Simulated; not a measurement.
# CdPd in the L10 ordering: electron–phonon coupling and resistivity

How good a conductor is CdPd in the L10 ordering when only phonons scatter, and how much computing does the answer need?

Program: an electronic-structure code. Level of theory: DFT PBEsol, scalar-relativistic, plane waves, PAW, in the first sound run; inputs show where later runs differ. Results are calculated unless marked as measured.

The structure was built from a prototype and need not be the compound's stable phase.

### Step 1. The structure

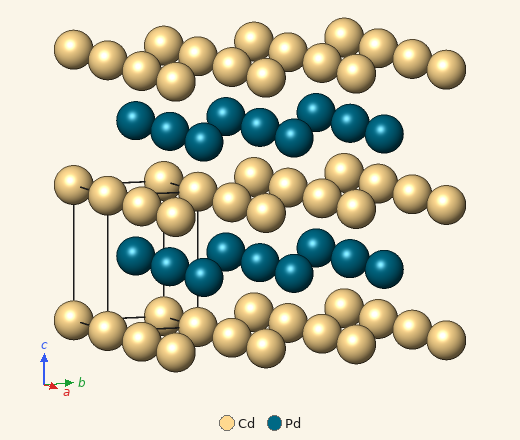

The cell as given, slightly off an axis (cadmium orange, palladium blue). 3×3×2 cells are drawn. Some periodic images of atoms are drawn too.

### Step 2. Rough relaxation

The start is far from rest, so a relaxation with loose thresholds does the first part.

Input file input.yaml:

```yaml
crystal:
  lattice:
    - [2.95057, 0.0, 0.0]
    - [0.0, 2.95057, 0.0]
    - [0.0, 0.0, 4.17278]
  atoms:
    - { symbol: Cd, position: [0.0, 0.0, 0.0] }
    - { symbol: Pd, position: [0.5, 0.5, 0.5] }
kpoints:
  mp_grid: { grid: [6, 6, 6] }
hamiltonian:
  xc: pbesol
scf:
  occupations: { method: gaussian, width: 0.1 }
output:
  forces: true
  stress: true
  eigenvalues: true
relax:
  adjacent_minimum: "off"
  f_tol: 0.05
  max_steps: 80
  cell: { stress_tol: 0.5 }
```

Run with:

```console
$ dft run input.yaml --threads 4 --pin off --max-ram 8192MiB --backend cpu --events-out ev --progress --plain --runs-dir out
```

Numbers of over 12 decimals in the logs are rounded to 6 here.

The program printed:

```text
The last accepted step is kept in <dir> (removed where the run ends without a failure and the disk answers)
Engine: dft, x86_64-unknown-linux-gnu
Pseudopotentials: kind: paw
Pseudopotential: Cd, paw, valence charge 20, recommended cutoff 420 eV (normal), Cd.paw
Pseudopotential: Pd, paw, valence charge 18, recommended cutoff 420 eV (normal), Pd.paw
Functional definition: PBEsol
  exchange = pbesol_x
  correlation = pbesol_c
Crystal: 2 atoms, lattice volume = 36.328 Å³
Basis set: ecut = 420 eV, 681 PW (Γ), exchange–correlation on 40×40×60 points (8 copies of the dense FFT grid, shifted against one another)
Bands: 23, of which v1, the nominal top of the filled ones, is band 19 counted from 1 (18 counted from 0)
Symmetry: 16 space group operations
Space group: P4/mmm (ITA 123), of the structure as read, at distance tolerance 3.3e-5 Å
k-points: 40 of 216
Non-local potential: Cd, projectors of the file, l = 0: 3, l = 1: 2, l = 2: 2, l = 3: 1
Non-local potential: Pd, projectors of the file, l = 0: 2, l = 1: 2, l = 2: 2, l = 3: 1
PAW form: soft (Blöchl's): semilocal exchange-correlation on the pseudo side does not see the compensation charge
PAW frozen core: Cd, regenerated for the run's functional, and the local potential with it (the file was generated under x = pbe(κ = 0.804, μ = 0.219515), c = pbe(β = 0.066725))
PAW frozen core: Pd, regenerated for the run's functional, and the local potential with it (the file was generated under x = pbe(κ = 0.804, μ = 0.219515), c = pbe(β = 0.066725))
PAW one-centre angular grid: Cd, 590 points (default); XC on 64 Gauss nodes
PAW one-centre angular grid: Pd, 590 points (default); XC on 64 Gauss nodes
Initial density: superposition of atomic densities (neutral atoms: chi_scale 0, normalization atom), corrected by the library's trained network
Initial wavefunctions: pseudopotential atomic-orbital guess
Functional: x = pbesol(κ = 0.804, μ = 0.123457), c = pbesol(β = 0.046)
SCF iter   1: F=—  HF=-15091.388394 eV  |F-HF|=—  |Δ(HF+E_count)|=         —  Δρ=1.27e-2  dr2=6.99e-2  ethr=1.77e-3  ⟨swp⟩=5.2  Hψ=3696  notcnv=0
preconditioner: auto → none  [insulator: Δε(μ)=0.264 eV  Ē_g=11.302 eV  σ=0.100 eV  W_gap=0.50  n_scr=14 (ndim 8)  ℏωp=28.9 eV  f_vac=0.000  D(μ)=0.75/eV (n_scr^D=2)  ε∞_Penn≈7.5]
SCF iter   2: F=—  HF=-15091.376431 eV  |F-HF|=—  |Δ(HF+E_count)|=   1.20e-2  Δρ=2.59e-3  dr2=3.44e-3  ethr=1.84e-4  ⟨swp⟩=2.0  Hψ=1457  notcnv=0
SCF iter   3: F=—  HF=-15091.375880 eV  |F-HF|=—  |Δ(HF+E_count)|=   5.51e-4  Δρ=8.14e-4  dr2=1.96e-4  ethr=9.05e-6  ⟨swp⟩=1.4  Hψ=954  notcnv=0
SCF iter   4: F=—  HF=-15091.375851 eV  |F-HF|=—  |Δ(HF+E_count)|=   2.94e-5  Δρ=1.85e-4  dr2=9.17e-6  ethr=5.16e-7  ⟨swp⟩=2.4  Hψ=1511  notcnv=0
SCF iter   5: F=—  HF=-15091.375852 eV  |F-HF|=—  |Δ(HF+E_count)|=   8.19e-7  Δρ=3.06e-5  dr2=1.17e-7  ethr=2.41e-8  ⟨swp⟩=2.4  Hψ=1526  notcnv=0
SCF iter   6: F=-15091.375852 eV  HF=-15091.375852 eV  |F-HF|=2.50e-9  |Δ(HF+E_count)|=   8.31e-8  Δρ=5.39e-6  dr2=2.98e-9  ethr=2.63e-10  ⟨swp⟩=5.4  Hψ=3389  notcnv=0
SCF 1 converged in 6 iterations: F = -15091.375852 eV  dr2 = 2.98e-9
  greatest PAW one-centre occupation: 1.000 electrons in one spin orbital (limit 2), on the Cd atom at site 0 (counted from 0), in its partial waves of l = 0
relax step   1: F+E_penalty+E_count = -15091.37585159 eV  Δ(F+E_penalty+E_count) = +0.000e0 eV  max|allowed force component| = 9.111e-29 eV/Å  Δτ_max = 0.0000 Å  P = -10.103 GPa  Ω = 36.328 Å³  (6 SCF iters, dr2 threshold 1.00e-7 eV, accepted)
Crystal: 2 atoms, lattice volume = 32.907 Å³
Basis set: ecut = 420 eV, 641 PW (Γ), exchange–correlation on 40×40×60 points (8 copies of the dense FFT grid, shifted against one another)
Initial density: handed on by an earlier stage of this run
Initial wavefunctions: those handed on with the density
iter 1 solved again at ethr=3.99e-4 eV; its pass at ethr=3.10e-3 eV (dr2=1.52e-1 eV) is discarded
SCF iter   1: F=—  HF=-15091.549229 eV  |F-HF|=—  |Δ(HF+E_count)|=         —  Δρ=1.65e-2  dr2=1.51e-1  ethr=3.99e-4  ⟨swp⟩=1.0  Hψ=4596  notcnv=0
preconditioner: auto → none  [insulator: Δε(μ)=0.214 eV  Ē_g=12.101 eV  σ=0.100 eV  W_gap=0.61  n_scr=14 (ndim 8)  ℏωp=30.4 eV  f_vac=0.000  D(μ)=0.76/eV (n_scr^D=2)  ε∞_Penn≈7.3]
SCF iter   2: F=—  HF=-15091.521245 eV  |F-HF|=—  |Δ(HF+E_count)|=   2.80e-2  Δρ=4.86e-3  dr2=1.21e-2  ethr=3.98e-4  ⟨swp⟩=2.0  Hψ=1186  notcnv=0
SCF iter   3: F=—  HF=-15091.518383 eV  |F-HF|=—  |Δ(HF+E_count)|=   2.86e-3  Δρ=1.04e-3  dr2=4.23e-4  ethr=3.18e-5  ⟨swp⟩=1.1  Hψ=1228  notcnv=0
SCF iter   4: F=—  HF=-15091.518313 eV  |F-HF|=—  |Δ(HF+E_count)|=   7.00e-5  Δρ=1.63e-4  dr2=3.82e-6  ethr=1.11e-6  ⟨swp⟩=1.9  Hψ=1108  notcnv=0
SCF iter   5: F=—  HF=-15091.518335 eV  |F-HF|=—  |Δ(HF+E_count)|=   2.13e-5  Δρ=5.17e-5  dr2=5.18e-7  ethr=1.01e-8  ⟨swp⟩=2.0  Hψ=1568  notcnv=0
SCF iter   6: F=-15091.518334 eV  HF=-15091.518334 eV  |F-HF|=2.58e-9  |Δ(HF+E_count)|=   5.44e-8  Δρ=1.30e-5  dr2=2.10e-8  ethr=5.26e-10  ⟨swp⟩=5.8  Hψ=3739  notcnv=0
SCF 2 converged in 6 iterations: F = -15091.518334 eV  dr2 = 2.10e-8
relax step   2: F+E_penalty+E_count = -15091.51833450 eV  Δ(F+E_penalty+E_count) = -1.425e-1 eV  max|allowed force component| = 1.223e-29 eV/Å  Δτ_max = 0.0000 Å  P = +0.342 GPa  Ω = 32.907 Å³  energy of the carried Pulay correction = +9.171e-4 eV  (6 SCF iters, dr2 threshold 2.00e-7 eV, accepted)
Crystal: 2 atoms, lattice volume = 32.685 Å³
Basis set: ecut = 420 eV, 633 PW (Γ), exchange–correlation on 40×40×60 points (8 copies of the dense FFT grid, shifted against one another)
iter 1 solved again at ethr=7.14e-6 eV; its pass at ethr=3.10e-3 eV (dr2=2.71e-3 eV) is discarded
SCF iter   1: F=—  HF=-15091.548894 eV  |F-HF|=—  |Δ(HF+E_count)|=         —  Δρ=3.04e-3  dr2=2.54e-3  ethr=7.14e-6  ⟨swp⟩=2.1  Hψ=5030  notcnv=0
preconditioner: auto → none  [insulator: Δε(μ)=0.288 eV  Ē_g=12.116 eV  σ=0.100 eV  W_gap=0.58  n_scr=14 (ndim 8)  ℏωp=30.5 eV  f_vac=0.000  D(μ)=0.72/eV (n_scr^D=2)  ε∞_Penn≈7.3]
SCF iter   2: F=—  HF=-15091.548412 eV  |F-HF|=—  |Δ(HF+E_count)|=   4.82e-4  Δρ=1.42e-3  dr2=3.21e-4  ethr=6.69e-6  ⟨swp⟩=1.2  Hψ=938  notcnv=0
SCF iter   3: F=—  HF=-15091.548366 eV  |F-HF|=—  |Δ(HF+E_count)|=   4.55e-5  Δρ=3.32e-4  dr2=1.87e-5  ethr=8.45e-7  ⟨swp⟩=2.4  Hψ=1381  notcnv=0
SCF iter   4: F=—  HF=-15091.548373 eV  |F-HF|=—  |Δ(HF+E_count)|=   6.87e-6  Δρ=6.97e-5  dr2=7.02e-7  ethr=4.93e-8  ⟨swp⟩=2.1  Hψ=1487  notcnv=0
iter 5 did not close the SCF: its close was put off for the readings that it lacked (scf_convergence_deferred on its scf_iter line)
SCF iter   5: F=-15091.548373 eV  HF=-15091.548373 eV  |F-HF|=1.44e-8  |Δ(HF+E_count)|=   9.89e-8  Δρ=1.01e-5  dr2=2.30e-8  ethr=1.85e-9  ⟨swp⟩=2.5  Hψ=1588  notcnv=0
SCF iter   6: F=-15091.548373 eV  HF=-15091.548373 eV  |F-HF|=7.82e-11  |Δ(HF+E_count)|=   1.50e-9  Δρ=1.96e-6  dr2=4.29e-10  ethr=6.06e-11  ⟨swp⟩=2.0  Hψ=2806  notcnv=0
SCF 3 converged in 6 iterations: F = -15091.548373 eV  dr2 = 4.29e-10
relax step   3: F+E_penalty+E_count = -15091.54837325 eV  Δ(F+E_penalty+E_count) = -3.004e-2 eV  max|allowed force component| = 4.930e-30 eV/Å  Δτ_max = 0.0000 Å  P = +1.360 GPa  Ω = 32.685 Å³  energy of the carried Pulay correction = +9.910e-4 eV  (6 SCF iters, dr2 threshold 2.00e-7 eV, accepted)
[...]
relax step   4: F+E_penalty+E_count = -15091.55758367 eV  Δ(F+E_penalty+E_count) = -9.210e-3 eV  max|allowed force component| = 1.775e-29 eV/Å  Δτ_max = 0.0000 Å  P = -0.213 GPa  Ω = 33.040 Å³  energy of the carried Pulay correction = +8.999e-4 eV  (6 SCF iters, dr2 threshold 2.00e-7 eV, accepted)
[...]
relax step   5: F+E_penalty+E_count = -15091.55789550 eV  Δ(F+E_penalty+E_count) = -3.118e-4 eV  max|allowed force component| = 1.775e-30 eV/Å  Δτ_max = 0.0000 Å  P = +0.052 GPa  Ω = 32.975 Å³  energy of the carried Pulay correction = +9.221e-4 eV  (5 SCF iters, dr2 threshold 2.00e-7 eV, accepted)
Basis set: ecut = 420 eV, 617 PW (Γ), exchange–correlation on 40×40×50 points (8 copies of the dense FFT grid, shifted against one another)
Initial wavefunctions: pseudopotential atomic-orbital guess (no wavefunctions were taken with the density)
iter 1 solved again at ethr=8.73e-9 eV; its pass at ethr=3.10e-3 eV (dr2=3.32e-6 eV) is discarded
SCF iter   1: F=—  HF=-15091.556921 eV  |F-HF|=—  |Δ(HF+E_count)|=         —  Δρ=2.85e-4  dr2=3.56e-6  ethr=8.73e-9  ⟨swp⟩=3.1  Hψ=6058  notcnv=0
preconditioner: auto → Kerker (q_TF=auto, 2.794 Å⁻¹)  [metal: Δε(μ)=0.018 eV  Ē_g=12.040 eV  σ=0.100 eV  W_gap=0.10  n_scr=14 (ndim 8)  ℏωp=30.3 eV  f_vac=0.000  D(μ)=0.54/eV (n_scr^D=2)]
SCF iter   2: F=—  HF=-15091.556913 eV  |F-HF|=—  |Δ(HF+E_count)|=   7.97e-6  Δρ=1.45e-4  dr2=9.68e-7  ethr=8.73e-9  ⟨swp⟩=2.5  Hψ=1676  notcnv=0
SCF iter   3: F=—  HF=-15091.556914 eV  |F-HF|=—  |Δ(HF+E_count)|=   1.36e-6  Δρ=2.79e-5  dr2=7.07e-8  ethr=2.55e-9  ⟨swp⟩=2.7  Hψ=1597  notcnv=0
SCF iter   4: F=—  HF=-15091.556915 eV  |F-HF|=—  |Δ(HF+E_count)|=   3.80e-8  Δρ=5.67e-6  dr2=4.43e-9  ethr=1.86e-10  ⟨swp⟩=2.0  Hψ=1477  notcnv=0
SCF iter   5: F=-15091.556915 eV  HF=-15091.556915 eV  |F-HF|=5.66e-10  |Δ(HF+E_count)|=  2.95e-10  Δρ=1.69e-6  dr2=1.05e-9  ethr=5.26e-12  ⟨swp⟩=4.0  Hψ=2836  notcnv=0
SCF 6 converged in 5 iterations: F = -15091.556915 eV  dr2 = 1.05e-9
relax step   6: F+E_penalty+E_count = -15091.55691452 eV  Δ(F+E_penalty+E_count) = +9.810e-4 eV  max|allowed force component| = 1.972e-30 eV/Å  Δτ_max = 0.0000 Å  P = +0.056 GPa  Ω = 32.975 Å³  stress off target by 4.16e-1 GPa  SCF on the basis re-selected at this cell (its energy is not comparable with the rows above)  (5 SCF iters)
basis re-selected at this cell: Δ(F+E_penalty+E_count) = +9.810e-4 eV, ΔP = +0.004 GPa vs the last step (what re-selecting the basis moved, of the pressure what is left beyond the Pulay correction that the steps carried, after the strain that the cell walked since its last selection, with what the two solves' SCF thresholds leave and, on support functions, any second-order correction that the steps lacked; it is no measure of the basis error at this ecutwfc). The dense FFT grid was sized anew with the basis: this SCF ran on 20×20×25 points, the steps before it on 20×20×30, so part of this shift can come from that change (see relax.cell in the input reference). [rest of the remark cut]
SCF converged after 5 iterations
Free energy (F): -15091.556915 eV
Harris-Foulkes:  -15091.556915 eV  (|F-HF|=5.66e-10)
Internal energy: -15091.554236 eV  (E = F + TS)
E sigma→0 (E₀):  -15091.555575 eV
Entropy (-TS):   -0.002678 eV (-1.339 meV/atom)
Fermi energy:    18.566844 eV
--- Per-component energies (eV) ---
  E_band       = -473.243643
  E_kinetic    = 1020.751189
  E_local      = -4389.666184  (includes V_loc(G=0)·N_el)
  E_nonlocal   = 255.232868
  E_hartree    = 1971.324772
  E_xc         = -344.557613
  E_vxc        = -434.121878  (∫ρ·V_xc dr)
  E_paw        = -7698.058739  (= ΣΔE_a)
  E_vpaw       = -868.089032  (= ΣTr[D̂ρ^β])
  E_aug_tail   = 0.000210  (compensation charges beyond the density's cutoff)
  E_ewald      = -5907.225223
  E_core_change = 0.644484  (= ΣΔE_core)
  E_smearing   = -0.002678  (= −TS)
  E_closure    = -0.000000  (closes the sum)
  Σ components = -15091.556915   (vs F -15091.556915, Δ=0.00e0)
--- Forces (eV/Å), atoms counted from 1 ---
  atom   1  Cd     0.00000000     0.00000000     0.00000000
  atom   2  Pd     0.00000000    -0.00000000     0.00000000
  max |Σ_I F_I| component: 3.94e-30 eV/Å
--- Stress (GPa, compression-positive) ---
       -0.123321       0.000000       0.000000
        0.000000      -0.123321      -0.000000
        0.000000      -0.000000       0.415990
  P = ⅓ Tr σ = 0.0564 GPa (0.564 kbar)
--- Band table (eV; the first three rows and the last of 40) ---
  k-point 0: bands = [... 15 lower, 15.2866, 16.7696, 16.7696, 17.0866, 21.1463, 26.9256, 26.9256, 27.3297]
  k-point 1: bands = [... 15 lower, 15.1714, 16.5944, 16.5944, 17.0628, 19.4841, 27.6044, 27.6044, 29.5461]
  k-point 2: bands = [... 15 lower, 14.6586, 16.2704, 16.2704, 17.0151, 17.3000, 29.4076, 29.4076, 32.5659]
  k-point 39: bands = [... 15 lower, 14.3743, 16.8003, 17.7257, 22.5166, 24.1064, 24.1064, 24.1386, 24.1386]
--- Relaxed structure (5 steps of the walk, 5 accepted, 1 SCFs on fresh bases) ---
  F+E_penalty+E_count = -15091.55691452 eV   max|allowed force component| = 1.972e-30 eV/Å   (the final SCF, on the basis selected at the relaxed cell)
  cell:  # Å, volume = 32.9748 Å³
    - [2.989543, 0, 0]
    - [0, 2.989543, 0]
    - [0, 0, 3.689547]
  atoms:
    - { symbol: Cd, position: [0, 0, 0] }
    - { symbol: Pd, position: [0.5, 0.5, 0.5] }
```

Run time: 2 s. Hardware: 4 threads of Intel Xeon 6975P-C (Granite Rapids), shared host; peak memory 0.4 GiB; 6.3 s of CPU time.

The steps of the relaxation:

```csv
step,energy less that of the first step (eV),largest force component (eV/Å),pressure (GPa),volume (Å³)
1,0.0000,0.0000,-10.10,36.33
2,-0.1425,0.0000,0.34,32.91
3,-0.1725,0.0000,1.36,32.69
4,-0.1817,0.0000,-0.21,33.04
5,-0.1820,0.0000,0.05,32.97
6*,-0.1811,0.0000,0.06,32.97
```

Relaxation steps marked * repeat the geometry before them on a plane-wave basis chosen anew for their cell, so energy and pressure can jump there.

The run keeps the 16 symmetry operations that it works with, so distortions that break them were not tested.

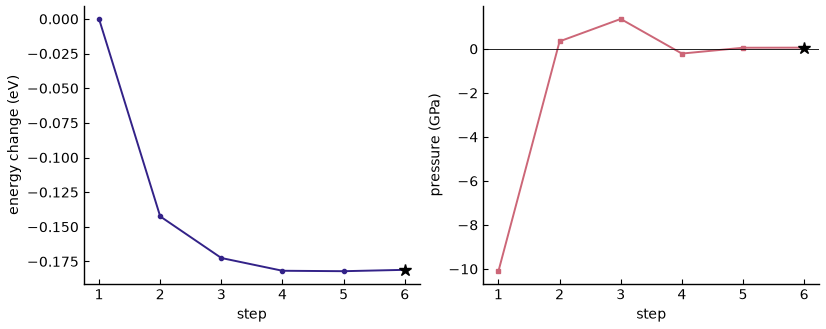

Energy and pressure along the relaxation. Stars mark steps on a basis chosen anew.

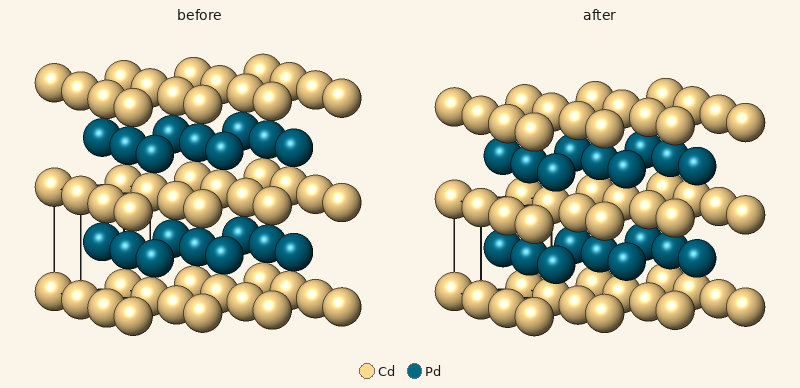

Before and after, at one scale.

```csv
"conventional cell, symmetrised",before,after,change
a (Å),2.951,2.990,+1.3 %
b (Å),2.951,2.990,+1.3 %
c (Å),4.173,3.690,-11.6 %
volume (Å³/atom),18.16,16.49,-9.2 %
```

Final coordinates:

```
Cd Pd
1.0
     2.98954    0.00000    0.00000
     0.00000    2.98954    0.00000
     0.00000    0.00000    3.68955
Cd Pd
1 1
Direct
  0.00000 0.00000 0.00000
  0.50000 0.50000 0.50000
```

Numbers from this step:

```
pressure          : 0.05645 GPa
volume per atom   : 16.49 Å³
metallic on mesh  : yes
gap on the k-mesh : 0 eV
```

The largest force is now zero by symmetry and the largest stress component 0.42 GPa.

### Step 3. Relaxing cell and atoms

Lattice constant and positions set the bands and the force constants, so the cell is relaxed first.

input.yaml, the sections that differ from step 2:

```yaml
crystal:
  lattice:
    - [2.9895426696, 0.0, 0.0]
    - [0.0, 2.9895426696, 0.0]
    - [0.0, 0.0, 3.6895467648]
  atoms:
    - { symbol: Cd, position: [0.0, 0.0, 0.0] }
    - { symbol: Pd, position: [0.5, 0.5, 0.5] }
kpoints:
  mp_grid: { grid: [10, 10, 8] }
relax:
  adjacent_minimum: "off"
  f_tol: 0.005
  max_steps: 80
  cell: { stress_tol: 0.05 }
# hamiltonian, scf, output: as in step 2
```

The program printed:

```text
[the first part of the log is left out]
  E_xc         = -344.569837
  E_vxc        = -434.139027  (∫ρ·V_xc dr)
  E_paw        = -7698.076478  (= ΣΔE_a)
  E_vpaw       = -868.103170  (= ΣTr[D̂ρ^β])
  E_aug_tail   = 0.000227  (compensation charges beyond the density's cutoff)
  E_ewald      = -5909.236384
  E_core_change = 0.644484  (= ΣΔE_core)
  E_smearing   = -0.001462  (= −TS)
  E_closure    = 0.000000  (closes the sum)
  Σ components = -15091.578550   (vs F -15091.578550, Δ=0.00e0)
[...]
--- Stress (GPa, compression-positive) ---
        0.022957      -0.000000      -0.000000
       -0.000000       0.022957      -0.000000
       -0.000000      -0.000000       0.040671
  P = ⅓ Tr σ = 0.0289 GPa (0.289 kbar)
--- Band table (eV; the first three rows and the last of 105) ---
[...]
--- Relaxed structure (4 steps of the walk, 4 accepted, 1 SCFs on fresh bases) ---
[...]
cell:  # Å, volume = 32.9417 Å³
    - [3.002034, 0, 0.0]
    - [0, 3.002034, 0.0]
    - [0.0, 0.0, 3.655229]
  atoms:
    - { symbol: Cd, position: [0, 0, 0.0] }
    - { symbol: Pd, position: [0.500000, 0.500000, 0.5] }
```

Elapsed: 3 s, on 4 threads; peak memory 0.45 GiB; 10 s of CPU time.

The steps of the relaxation:

```csv
step,energy less that of the first step (eV),largest force component (eV/Å),pressure (GPa),volume (Å³)
1,0.0000,0.0000,-0.12,32.97
2,-0.0006,0.0000,0.06,32.93
3,-0.0006,0.0000,-0.14,32.98
4,-0.0006,0.0000,0.03,32.94
5,-0.0006,0.0000,0.03,32.94
```

The log counts 1 steps on a newly chosen plane-wave basis, not all of them marked here; energy and pressure can jump at such steps.

```csv
"conventional cell, symmetrised",before,after,change
a (Å),2.990,3.002,+0.4 %
b (Å),2.990,3.002,+0.4 %
c (Å),3.690,3.655,-0.9 %
volume (Å³/atom),16.49,16.47,-0.1 %
```

The relaxed structure:

```xyz
2
Lattice="3.0020 0.0000 0.0000 0.0000 3.0020 0.0000 0.0000 0.0000 3.6552" Properties=species:S:1:pos:R:3 pbc="T T T"
Cd    0.0000    0.0000    0.0000
Pd    1.5010    1.5010    1.8276
```

This step gave:

| Property | Result |
| --- | --- |
| pressure | 0.02886 GPa |
| volume per atom | 16.47 Å³ |

The largest force is now zero by symmetry and the largest stress component 0.041 GPa.

### Step 4. Relaxing tightly for phonons

No force is left; the cell is relaxed once more with another smearing and tight thresholds.

input.yaml, the sections that differ from step 3:

```yaml
crystal:
  lattice:
    - [3.0020343314, 0.0, 0.0]
    - [0.0, 3.0020343314, 0.0]
    - [0.0, 0.0, 3.6552288241]
  atoms:
    - { symbol: Cd, position: [0.0, 0.0, 0.0] }
    - { symbol: Pd, position: [0.5, 0.5, 0.5] }
scf:
  occupations: { method: methfessel_paxton, width: 0.2 }
relax:
  adjacent_minimum: "off"
  f_tol: 0.001
  max_steps: 60
  cell: { stress_tol: 0.01 }
# kpoints, hamiltonian, output: as in step 3
```

The program printed:

```text
[the first part of the log is left out]
  E_xc         = -344.567605
  E_vxc        = -434.136076  (∫ρ·V_xc dr)
  E_paw        = -7698.074334  (= ΣΔE_a)
  E_vpaw       = -868.099556  (= ΣTr[D̂ρ^β])
  E_aug_tail   = 0.000227  (compensation charges beyond the density's cutoff)
  E_ewald      = -5909.103207
  E_core_change = 0.644484  (= ΣΔE_core)
  E_smearing   = 0.002131  (= −TS)
  E_closure    = 0.000000  (closes the sum)
  Σ components = -15091.577500   (vs F -15091.577500, Δ=0.00e0)
[...]
--- Stress (GPa, compression-positive) ---
       -0.000879       0.000000       0.000000
        0.000000      -0.000879       0.000000
        0.000000       0.000000      -0.001303
  P = ⅓ Tr σ = -0.0010 GPa (-0.010 kbar)
--- Band table (eV; the first three rows and the last of 105) ---
[...]
--- Relaxed structure (4 steps of the walk, 4 accepted, 1 SCFs on fresh bases) ---
[...]
cell:  # Å, volume = 32.9439 Å³
    - [3.001314, 0, 0.0]
    - [0, 3.001314, 0.0]
    - [0.0, 0.0, 3.657227]
  atoms:
    - { symbol: Cd, position: [0, 0, 0.0] }
    - { symbol: Pd, position: [0.5, 0.5, 0.5] }
```

Run time: 3 s. Hardware: 4 threads; peak memory 0.46 GiB.

Little changed from the start: no atom moved by 0.005 Å and no cell edge by 0.1 %.

This step gave:

```yaml
pressure: -0.001021 GPa
```

The largest force is now zero by symmetry and the largest stress component 0.0013 GPa, small enough for phonons.

[end of part 1 of 3]

[Logs are printed without paths, hosts, clocks, repeated set-up lines and the standing remarks that a program may print on its own settings, such as how far it seeks lower states.]

[Hosts, paths, dates, database ids (printed as entryN), source tags and the programs' standing remarks are cut or masked in the printed files.]
